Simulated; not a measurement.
# SnO2 monolayer (1T): phonon inputs changed

Aim: a phonon run on SnO2 monolayer (1T) at the usual settings, then tests of other inputs against it.

Main program and level: unnamed code; DFT PBE, scalar-relativistic, plane waves, PAW.

### 1. Starting point

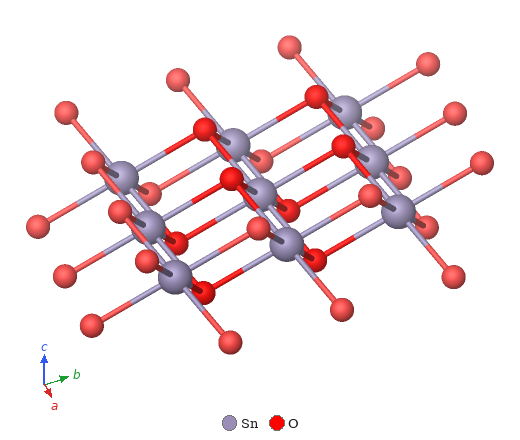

The starting structure, seen from a free direction (tin purple, oxygen red). 2×2×1 cells are drawn. Some periodic images of atoms are drawn too.

The cell holds 3 atoms: 1 Sn and 2 O. Its edges and angles: a = 3.228 Å, b = 3.228 Å, c = 28.308 Å, α = 90.0°, β = 90.0°, γ = 120.0°. Vacuum lies along c.

### 2. Zone-centre response

The cell comes from relaxations at this level that are not shown. The zone centre comes first: it holds the modes that light can see, as far as symmetry allows. The response to a homogeneous field gives the Born charges and the dielectric tensor, and its change with displacement the Raman tensors.

Input file input.yaml:

```yaml
crystal:
  lattice:
    - [3.2275255344, 0.0, 0.0]
    - [-1.6137627672, 2.7951191042, 0.0]
    - [0.0, 0.0, 28.308]
  atoms:
    - { symbol: Sn, position: [0.0, 0.0, 0.3532570298] }
    - { symbol: O, position: [0.3333333333, 0.6666666667, 0.3889969845] }
    - { symbol: O, position: [0.6666666667, 0.3333333333, 0.3175170751] }
  periodic: [true, true, false]
kpoints:
  mp_grid: { grid: [12, 12, 1] }
hamiltonian:
  xc: pbe
scf:
  occupations: { method: fixed }
output:
  eigenvalues: true
phonons:
  method: dfpt
  dielectric: true
  raman: true
```

Command:

```
dft run input.yaml --threads 8 --pin off --max-ram 14336MiB --backend cpu --events-out ev --progress --plain --runs-dir out
```

Numbers of over 12 decimals in the logs are rounded to 6 here.

The log of the run:

```text
Warning: phonons.dielectric: true without phonons.rigid_motions: the static dielectric tensor ε⁰ will be withheld (ε∞, Z* and the rows of modes are given); for a crystal or a slab, whose only rigid motions are the translations, set phonons.rigid_motions: translations
Warning: crystal.symmetry: narrowed to the stabiliser of the run's FFT grids — unitary ops 12 → 6. A phonons.method: dfpt run fills in the rows of the dynamical matrix that it does not solve by its symmetry operations, which is exact only for operations that map its FFT grids onto themselves: filled in by any other, the frequencies could depend on the order in which like atoms are typed, or, by more than the grids' own error, on where the crystal sits among the grids' points. Excluded: 6 operations. The run can therefore solve more perturbations, solve them on more k-points, or both, and cost more. [rest of the remark cut]
Engine: dft, aarch64-unknown-linux-gnu
Pseudopotentials: kind: paw
Pseudopotential: Sn, paw, valence charge 14, recommended cutoff 420 eV (normal), Sn.paw
Pseudopotential: O, paw, valence charge 6, recommended cutoff 420 eV (normal), O.paw
Functional definition: PBE
  parameter kappa = 0.804
  parameter beta = 0.066725
  exchange = pbe_x(kappa = kappa, mu = beta*pi^2/3)
  correlation = pbe_c(beta = beta)
Crystal: 3 atoms, lattice volume = 255.375 Å³
Basis set: ecut = 420 eV, 5075 PW (Γ), exchange–correlation on 48×48×384 points (8 copies of the dense FFT grid, shifted against one another)
Bands: 17, of which v1, the nominal top of the filled ones, is band 13 counted from 1 (12 counted from 0)
Symmetry: 12 space group operations
k-points: 43 of 144 (irreducible under 2 space group operations, time reversal used)
Non-local potential: Sn, projectors of the file, l = 0: 2, l = 1: 2, l = 2: 2, l = 3: 2
Non-local potential: O, projectors of the file, l = 0: 2, l = 1: 2, l = 2: 1
PAW form: soft (Blöchl's): semilocal exchange-correlation on the pseudo side does not see the compensation charge
PAW one-centre angular grid: Sn, 590 points (default); XC on 64 Gauss nodes
PAW one-centre angular grid: O, 110 points (default); XC on 64 Gauss nodes
Initial density: superposition of atomic densities (neutral atoms: chi_scale 0, normalization atom), corrected by the library's trained network
Initial wavefunctions: pseudopotential atomic-orbital guess
Functional: x = pbe(κ = 0.804, μ = 0.219515), c = pbe(β = 0.066725)
SCF iter   1: F=—  HF=-7158.521102 eV  |F-HF|=—  |Δ(HF+E_count)|=         —  Δρ=1.24e-3  dr2=2.52e-3  ethr=1.77e-3  ⟨swp⟩=7.1  Hψ=4419  notcnv=0  defer=86
preconditioner: auto → none  [insulator: Δε(μ)=2.602 eV  Ē_g=19.187 eV  n_scr=16 (ndim 8)  ℏωp=11.8 eV  f_vac=0.821  ε∞_Penn≈1.4]
SCF iter   2: F=—  HF=-7158.521271 eV  |F-HF|=—  |Δ(HF+E_count)|=   1.69e-4  Δρ=7.31e-4  dr2=6.55e-4  ethr=9.69e-6  ⟨swp⟩=5.3  Hψ=2713  notcnv=0  defer=86
SCF iter   3: F=—  HF=-7158.521230 eV  |F-HF|=—  |Δ(HF+E_count)|=   4.18e-5  Δρ=2.86e-4  dr2=9.72e-5  ethr=2.52e-6  ⟨swp⟩=3.4  Hψ=1453  notcnv=0  defer=86
SCF iter   4: F=—  HF=-7158.521318 eV  |F-HF|=—  |Δ(HF+E_count)|=   8.86e-5  Δρ=1.07e-4  dr2=1.37e-5  ethr=3.74e-7  ⟨swp⟩=2.8  Hψ=1512  notcnv=0  defer=86
SCF iter   5: F=—  HF=-7158.521352 eV  |F-HF|=—  |Δ(HF+E_count)|=   3.43e-5  Δρ=2.70e-5  dr2=1.04e-6  ethr=5.26e-8  ⟨swp⟩=3.4  Hψ=1713  notcnv=0  defer=86
SCF iter   6: F=—  HF=-7158.521363 eV  |F-HF|=—  |Δ(HF+E_count)|=   1.08e-5  Δρ=3.52e-6  dr2=1.59e-8  ethr=4.01e-9  ⟨swp⟩=3.6  Hψ=1864  notcnv=0  defer=86
SCF iter   7: F=—  HF=-7158.521363 eV  |F-HF|=—  |Δ(HF+E_count)|=   2.44e-7  Δρ=6.87e-7  dr2=1.01e-9  ethr=6.12e-11  ⟨swp⟩=3.3  Hψ=1709  notcnv=0  defer=86
SCF iter   8: F=-7158.521363 eV  HF=-7158.521363 eV  |F-HF|=5.09e-11  |Δ(HF+E_count)|=  4.58e-10  Δρ=1.71e-7  dr2=5.97e-11  ethr=1.00e-12  ⟨swp⟩=29.1  Hψ=9560  notcnv=0
SCF 1 converged in 8 iterations: F = -7158.521363 eV  dr2 = 5.97e-11
  greatest PAW one-centre occupation: 0.996 electrons in one spin orbital (limit 2), on the Sn atom at site 0 (counted from 0), in its partial waves of l = 2
DFPT response loops at Γ: preconditioner auto → none (the input reference at scf.mixing.eps_inf says where Resta's filter doesn't serve); β = 0.50; Broyden in place of MSR1
── the response to a field inside a basis, on 16×16×2 k-points: an SCF that follows is theirs, and a resumed run solves both again ──
Bands: 14, of which v1, the nominal top of the filled ones, is band 13 counted from 1 (12 counted from 0)
k-points: 136 of 512 (irreducible under 2 space group operations, time reversal used)
Initial density: handed on by an earlier stage of this run
Initial wavefunctions: pseudopotential atomic-orbital guess (no wavefunctions were taken with the density)
Eigensolver: Dense (136 Hₖ)
SCF iter   1: F=—  HF=-7158.521781 eV  |F-HF|=—  |Δ(HF+E_count)|=         —  Δρ=1.75e-4  dr2=1.44e-5  ethr=1.00e-1
preconditioner: auto → none  [insulator: Δε(μ)=2.667 eV  Ē_g=16.161 eV  n_scr=16 (ndim 8)  ℏωp=11.8 eV  f_vac=0.820  ε∞_Penn≈1.5]
SCF iter   2: F=—  HF=-7158.521786 eV  |F-HF|=—  |Δ(HF+E_count)|=   5.09e-6  Δρ=7.65e-5  dr2=4.83e-6  ethr=5.54e-8
SCF iter   3: F=—  HF=-7158.521788 eV  |F-HF|=—  |Δ(HF+E_count)|=   1.99e-6  Δρ=3.97e-5  dr2=1.18e-6  ethr=1.86e-8
SCF iter   4: F=—  HF=-7158.521788 eV  |F-HF|=—  |Δ(HF+E_count)|=   3.01e-7  Δρ=4.31e-6  dr2=1.62e-8  ethr=4.53e-9
SCF iter   5: F=—  HF=-7158.521788 eV  |F-HF|=—  |Δ(HF+E_count)|=   8.88e-9  Δρ=1.25e-6  dr2=1.31e-9  ethr=6.23e-11
SCF iter   6: F=-7158.521788 eV  HF=-7158.521788 eV  |F-HF|=3.64e-11  |Δ(HF+E_count)|=  9.53e-10  Δρ=6.90e-8  dr2=7.38e-12  ethr=5.05e-12
SCF 1 converged in 6 iterations: F = -7158.521788 eV  dr2 = 7.38e-12
DFPT response loops at Γ: mixed as the last ones told, above
DFPT response loops at Γ: mixed as the last ones told, above
DFPT response loops at Γ: mixed as the last ones told, above
SCF converged after 8 iterations
Free energy (F): -7158.521363 eV
Harris-Foulkes:  -7158.521363 eV  (|F-HF|=5.09e-11)
Internal energy: -7158.521363 eV  (E = F + TS)
E sigma→0 (E₀):  -7158.521363 eV
Fermi energy:    -8.318955 eV
--- Per-component energies (eV) ---
  E_band       = -503.905044
  E_kinetic    = 537.622396
  E_local      = -42833.012121  (includes V_loc(G=0)·N_el)
  E_nonlocal   = 66.359314
  E_hartree    = 21224.173925
  E_xc         = -526.974301
  E_vxc        = -281.115552  (∫ρ·V_xc dr)
  E_paw        = -4462.360035  (= ΣΔE_a)
  E_vpaw       = -442.111751  (= ΣTr[D̂ρ^β])
  E_aug_tail   = 0.004823  (compensation charges beyond the density's cutoff)
  E_ewald      = 18835.664636
  E_smearing   = -0.000000  (= −TS)
  E_closure    = 0.000000  (closes the sum)
  Σ components = -7158.521363   (vs F -7158.521363, Δ=0.00e0)
--- Band table (eV; the first three rows and the last of 43) ---
  k-point 0: bands = [... 9 lower, -9.4747, -9.0394, -9.0394, -8.8764, -5.7055, -2.5651, -0.2253, -0.2133]
  k-point 1: bands = [... 9 lower, -9.6670, -9.2611, -8.9462, -8.6735, -5.3593, -2.3173, -0.1220, -0.0750]
  k-point 2: bands = [... 9 lower, -10.0459, -9.4671, -8.8301, -8.5450, -4.5771, -1.7381, 0.1483, 0.3412]
  k-point 42: bands = [... 9 lower, -11.3945, -10.2059, -8.7565, -8.3190, -2.4242, 0.6905, 0.9572, 3.0105]
--- Phonons (Γ-DFPT): 6 representative perturbations + reference, on 43 of 144 k-points (Σ response iterations 29) ---
  ASR residual: 3.805e-4 → 0.000e0 eV/Å²; symmetrization residual: 6.535e-6 eV/Å²
  The last average, over the group as it would stand without the narrowing to the FFT grids, took up to 2.436e-6 eV/Å² of the zone centre's force constants
  ASR residual per site (eV/Å²): 3.81e-4 2.25e-4 2.30e-4
  Γ frequencies (cm⁻¹): 0.00 0.00 0.00 379.76 379.76 429.53 429.53 474.30 524.22
  ε∞ (high-frequency dielectric tensor):
        1.590680     0.000000     0.000000
        0.000000     1.590680     0.000000
        0.000000     0.000000     1.105777
  α∞ (the layer's polarisability for a field applied outside it; Å, Gaussian; ε∞ is over the cell's 28.308 Å):
        1.330612     0.000000     0.000000
        0.000000     1.330612     0.000000
        0.000000     0.000000     0.238282
  ε⁰ (static dielectric tensor): not given — the deck does not say what the cell's rigid motions are, and on a molecule in a box or a wire the rigid rotations would enter the sum over the modes at Γ. For a crystal or a slab, whose only rigid motions are the translations, set phonons.rigid_motions: translations.
  Born effective charges Z* (e; rows j = field, columns β = displacement):
    site 0:
         4.53280    0.00000    0.00000
         0.00000    4.53280    0.00000
         0.00000    0.00000    0.73400
    site 1:
        -2.26640    0.00000   -0.00000
         0.00000   -2.26640    0.00000
         0.00000    0.00000   -0.36700
    site 2:
        -2.26640    0.00000   -0.00000
         0.00000   -2.26640    0.00000
         0.00000    0.00000   -0.36700
  Z* charge neutrality: 7.292e-5 e pre-enforcement
  k-mesh period / interband length: 38.7 Å / 1.71 Å = 22.71 at k = (0.0000, 0.0000, 0.0000), direct gap 3.171 eV — 14 or more, which is no proof of convergence; an axis of the mesh has one division: compare the results on two meshes, or along an axis of vacuum in a longer cell
  Raman tensors (in the event stream and the table raman_tensors.tsv): an entry may err by 7.3e-3 Å², one of the second-order susceptibility by 2.8e-21 pm/V (basis, points and sum rule); their sum over the sites missed zero by 8.882e-16 Å² ahead of its enforcement
  optical modes at Γ without the LO–TO term, one row a degenerate level:
      ω (cm⁻¹)  modes    IR ((D/Å)²/amu)  static Raman (Å⁴/amu)  depolarisation
        379.76      2            37.6141                 0.0000               —
        429.53      2             0.0000                 4.8597           0.750
        474.30      1             0.0000                93.8155           0.096
        524.22      1             0.4932                 0.0000               —
```

Wall time 5.5 min (8 threads of Arm Neoverse N1, shared host); peak memory 3.3 GiB.

The column dr2 measures how far the density is from self-consistency, as an energy; F and HF (Harris–Foulkes) agree once it is small.

This step gave:

* gap on the k-mesh: 2.613 eV
* sum-rule residual before enforcement: 3.81e-4 eV/Å²
* miss of the charge sum rule: 7.29e-5 e
* point group: -3m
* area per atom: 3.007 Å²
* highest optical mode at the zone centre (no LO-TO term): 524.2 cm⁻¹
* lowest optical zone-centre mode: 379.8 cm⁻¹
* largest Born charge (third of the trace): 3.267 e

Without the LO-TO term. Patterns of degenerate modes are one choice out of their space. Modes at Γ, with each element's share of the kinetic energy:

| mode | frequency (cm⁻¹) | symmetry | Sn % | O % |
| --- | --- | --- | --- | --- |
| 1 | 0.0 | acoustic | 79 | 21 |
| 2 | 0.0 | acoustic | 79 | 21 |
| 3 | 0.0 | acoustic | 79 | 21 |
| 4 | 379.8 | Eu | 21 | 79 |
| 5 | 379.8 | Eu | 21 | 79 |
| 6 | 429.5 | Eg | 0 | 100 |
| 7 | 429.5 | Eg | 0 | 100 |
| 8 | 474.3 | A1g | 0 | 100 |
| 9 | 524.2 | A2u | 21 | 79 |

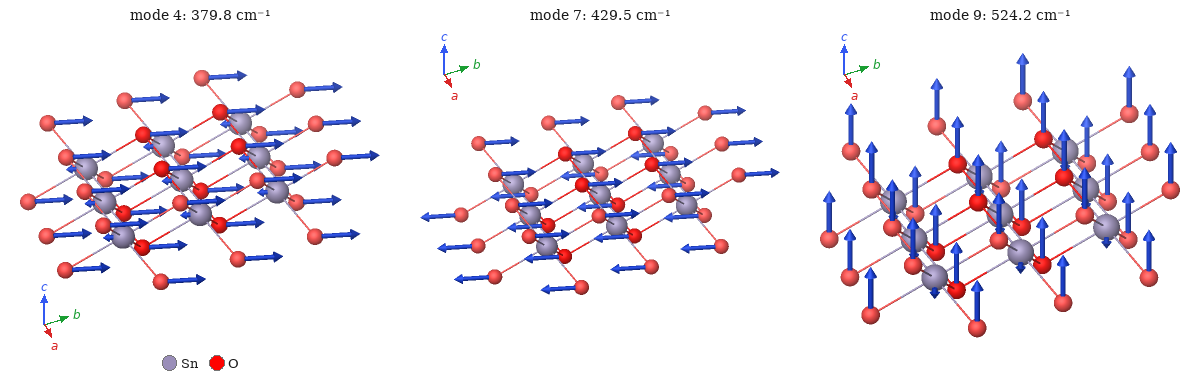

Displacement patterns of modes 4, 7 and 9 at Γ; arrows are exaggerated. 2×2×1 cells are drawn. Some periodic images of atoms are drawn too.

Before it was imposed, the acoustic sum rule was missed by 3.8e-4 eV/Å² and the charge sum rule by 7.3e-5 e. Small misses are needed for a sound result but don't prove that mesh and cutoff are converged. The lowest optical mode is real, 380 cm⁻¹.

### 3. The dispersion

Stability and thermal properties need the whole zone. Linear response on a 6×6×1 q mesh gives force constants as far as a supercell of that size would, and the tensors from the zone-centre run are typed in so that the long-range dipole term is interpolated apart.

input.yaml, the sections that differ from step 2:

```yaml
phonons:
  method: dfpt
  qmesh: [6, 6, 1]
  temperatures: { t_max: 1000, t_step: 50 }
  qpath:
    path:
      - [0.0, 0.0, 0.0]
      - [0.5, 0.0, 0.0]
      - [0.33333333, 0.33333333, 0.0]
      - [0.0, 0.0, 0.0]
    npoints: 10
  isolated: true
  non_analytic_term:
    high_frequency_dielectric_tensor: [[1.5907, 0.0, 0.0], [0.0, 1.5907, 0.0], [0.0, 0.0, 1.1058]]
    born_effective_charges:
      - { species: Sn, tensor: [[4.5328, 0.0, 0.0], [0.0, 4.5328, 0.0], [0.0, 0.0, 0.734]] }
      - { species: O, tensor: [[-2.2664, 0.0, 0.0], [0.0, -2.2664, 0.0], [0.0, 0.0, -0.367]] }
      - { species: O, tensor: [[-2.2664, 0.0, 0.0], [0.0, -2.2664, 0.0], [0.0, 0.0, -0.367]] }
    source: "zone-centre run at this cell"
# crystal, kpoints, hamiltonian, scf, output: as in step 2
```

The log of the run:

```text
Warning: phonons: the dynamical matrix that this run interpolates holds no multipole term above the dipole-dipole one, and a site of this crystal is no centre of inversion, so its interpolated transverse optical and acoustic branches and sound speeds can stay off near Gamma, and the density of states and the thermodynamics with them. What a run solves at a wave vector of phonons.qpoints, Gamma apart, where the deck admits one, is free of this, and under fd what a larger phonons.supercell samples
[...]
Crystal: 3 atoms, lattice volume = 255.375 Å³
Basis set: ecut = 420 eV, 5075 PW (Γ), exchange–correlation on 48×48×384 points (8 copies of the dense FFT grid, shifted against one another)
Bands: 17, of which v1, the nominal top of the filled ones, is band 13 counted from 1 (12 counted from 0)
Symmetry: 12 space group operations
k-points: 19 of 144 (irreducible under 6 space group operations, time reversal used)
[...]
SCF iter   1: F=—  HF=-7158.521239 eV  |F-HF|=—  |Δ(HF+E_count)|=         —  Δρ=1.23e-3  dr2=2.48e-3  ethr=1.77e-3  ⟨swp⟩=6.9  Hψ=1937  notcnv=0  defer=38
[...]
SCF iter   9: F=-7158.521363 eV  HF=-7158.521363 eV  |F-HF|=8.19e-12  |Δ(HF+E_count)|=  2.27e-11  Δρ=1.91e-8  dr2=3.71e-13  ethr=1.00e-12  ⟨swp⟩=25.7  Hψ=3601  notcnv=0
SCF 1 converged in 9 iterations: F = -7158.521363 eV  dr2 = 3.71e-13
[...]
NSCF: frozen V_eff on 19 k-points
[...]
DFPT response loops at q = (0, 0, 0) (fractional): preconditioner auto → none (the input reference at scf.mixing.eps_inf says where Resta's filter doesn't serve); β = 0.50; Broyden in place of MSR1
[...]
SCF converged after 9 iterations
Free energy (F): -7158.521363 eV
[...]
Internal energy: -7158.521363 eV  (E = F + TS)
E sigma→0 (E₀):  -7158.521363 eV
Fermi energy:    -8.318952 eV
[...]
--- Band table (eV; the first three rows and the last of 19) ---
  k-point 0: bands = [... 9 lower, -9.4747, -9.0394, -9.0394, -8.8764, -5.7055, -2.5651, -0.2252, -0.2132]
  k-point 1: bands = [... 9 lower, -9.6670, -9.2611, -8.9462, -8.6734, -5.3593, -2.3173, -0.1219, -0.0749]
  k-point 2: bands = [... 9 lower, -10.0459, -9.4671, -8.8300, -8.5450, -4.5771, -1.7381, 0.1484, 0.3413]
  k-point 18: bands = [... 9 lower, -11.8036, -10.8405, -8.4625, -8.4625, -2.0851, 1.4915, 1.9839, 1.9839]
--- Phonons (Γ-DFPT): 6 representative perturbations + reference (Σ response iterations 27) ---
  ASR residual: 3.918e-5 → 0.000e0 eV/Å²; symmetrization residual: 5.959e-6 eV/Å²
[...]
ASR residual per site (eV/Å²): 3.92e-5 2.44e-5 2.03e-5
  Γ frequencies (cm⁻¹): 0.00 0.00 0.00 379.76 379.76 429.53 429.53 474.30 524.22
--- Phonons (arbitrary-q DFPT): 7 irreducible q on the 6×6×1 mesh ---
  q = [0.0000, 0.0000, 0.0000] (star 1, of the zone-centre solve; hermiticity 4.68e-7, symmetrization 1.89e-12, taken by the last average 1.02e-7): -0.00 0.00 0.00 379.76 379.76 429.53 429.53 474.30 524.22
  q = [0.0000, 0.1667, 0.0000] (star 6, 9 solved perturbations on 78 of 144 k-point pairs; hermiticity 3.72e-7, symmetrization 2.15e-11, taken by the last average 8.93e-8): 27.38 77.25 129.99 367.20 416.16 448.47 465.14 506.51 562.16
[...]
q = [0.1667, 0.1667, 0.0000] (star 6, 6 solved perturbations in 666 linear systems a pass and spin channel, the states on 144 of 144 k-point pairs; hermiticity 4.06e-7, symmetrization 3.05e-11, taken by the last average 9.36e-8): 61.59 139.86 197.31 371.81 400.01 430.07 471.21 519.52 560.73
[...]
sum rule: each row above includes the acoustic sum rule's correction from the zone centre's row sums; it moved no ω² by more than (0.64 cm⁻¹)²
  mesh force constants: q→R imaginary residual 1.17e-18; ASR residual 3.918e-5 → 0.000e0 eV/Å²; symmetrization residual 1.421e-14 eV/Å²
  interpolated dispersion: 31 rows × 9 modes
  density of states and harmonic sums: on the 24×24×1 q-mesh, interpolated from the force constants of a 6×6×1 supercell (with the dipole–dipole term of supplied tensors)
  largest difference from the sums on the solved wave vectors: F 2.54e-2 eV, S 3.22e-5 and C_V 6.69e-6 eV/K
  zero-point energy: 0.196615 eV/cell   skipped modes (ω ≤ 0): 3   left out of the sums: 5.79e-4 of the cell's modes: C_V's classical limit lies that fraction below 3 k_B per atom; for a crystal, a wire or a layer, F and S can be off by more, and a phonons.interpolated_qmesh denser along its periods is the remedy for the sampling
```

It took 8.2 min on 8 threads; peak memory 1.9 GiB.

This step gave:

- sum-rule residual before enforcement: 3.92e-5 eV/Å²
- lowest frequency on the path: 0 cm⁻¹
- highest frequency on the path or at a solved wavevector: 568 cm⁻¹
- mean frequency: 352.3 cm⁻¹
- lowest mode on the q mesh (acoustic modes at Γ apart): 27.38 cm⁻¹
- zero-point energy per atom: 65.54 meV
- heat capacity at 300 K: 19.21 J/(mol atoms K)
- vibrational entropy at 300 K: 19.86 J/(mol atoms K)
- edges of the widest gap between branches, on path and mesh: 263.1, 344.8 cm⁻¹

Frequencies (cm⁻¹) solved at each irreducible wavevector; negative means imaginary. Frequencies by wavevector, by row:

| q in reciprocal lattice units | star | mode 1 | mode 2 | mode 3 | mode 4 | mode 5 | mode 6 | mode 7 | mode 8 | mode 9 |
| --- | --- | --- | --- | --- | --- | --- | --- | --- | --- | --- |
| 0 0 0 | 1 | 0 | 0 | 0 | 379.8 | 379.8 | 429.5 | 429.5 | 474.3 | 524.2 |
| 0 0.1667 0 | 6 | 27.4 | 77.2 | 130 | 367.2 | 416.2 | 448.5 | 465.1 | 506.5 | 562.2 |
| 0 0.3333 0 | 6 | 75 | 135.9 | 228.5 | 351.6 | 395.1 | 446.1 | 473.2 | 507.4 | 563.2 |
| 0 -0.5 0 | 3 | 95.1 | 158.4 | 263.1 | 344.8 | 398.6 | 427.7 | 482.8 | 511.7 | 555.2 |
| 0.1667 0.1667 0 | 6 | 61.6 | 139.9 | 197.3 | 371.8 | 400 | 430.1 | 471.2 | 519.5 | 560.7 |
| 0.1667 0.3333 0 | 12 | 89.9 | 185.6 | 245.7 | 377 | 381.5 | 418.7 | 494.1 | 516.7 | 550.2 |
| 0.3333 0.3333 0 | 2 | 93.1 | 233.1 | 233.1 | 385.2 | 385.2 | 405.3 | 514.9 | 514.9 | 538.1 |

Symmetry leaves 7 wavevectors to solve. The lowest mode among them, the acoustic zeros apart, lies at q = (0, 0.167, 0) and is real, 27.4 cm⁻¹.

[end of part 1 of 2]

[Logs are printed without paths, hosts, clocks, repeated set-up lines and the standing remarks that a program may print on its own settings, such as how far it seeks lower states.]

[Hosts, paths, dates, database ids (printed as entryN), source tags and the programs' standing remarks are cut or masked in the printed files.]
